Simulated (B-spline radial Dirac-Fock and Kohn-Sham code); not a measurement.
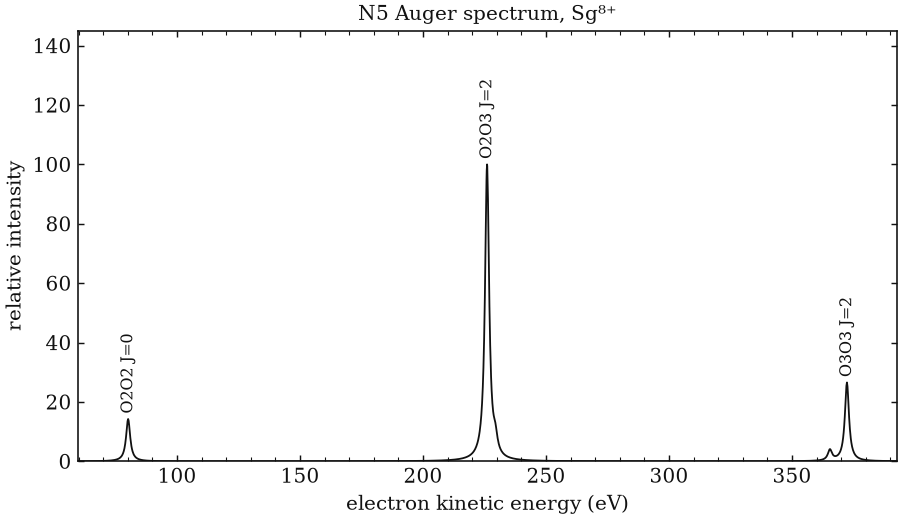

The Auger multiplet of an N5 hole with both final holes in O23, lines labelled by the leading pair of holes and J, broadened by 2.0 eV full width. Kinetic energies count from the vacuum level; very weak lines are left out. Lines are named by their largest jj component, which in light atoms can differ from the customary names. It refers to Sg⁸⁺ in the configuration [Rn] 5f12. The calculation used Dirac–Fock ΔSCF energies in intermediate coupling of the two holes, Coulomb rates, valence shells as spectators (a radial B-spline solver).

> Which line is strongest?

N5-O2O3 J=2 at 226.1 eV, 67 % of the multiplet.
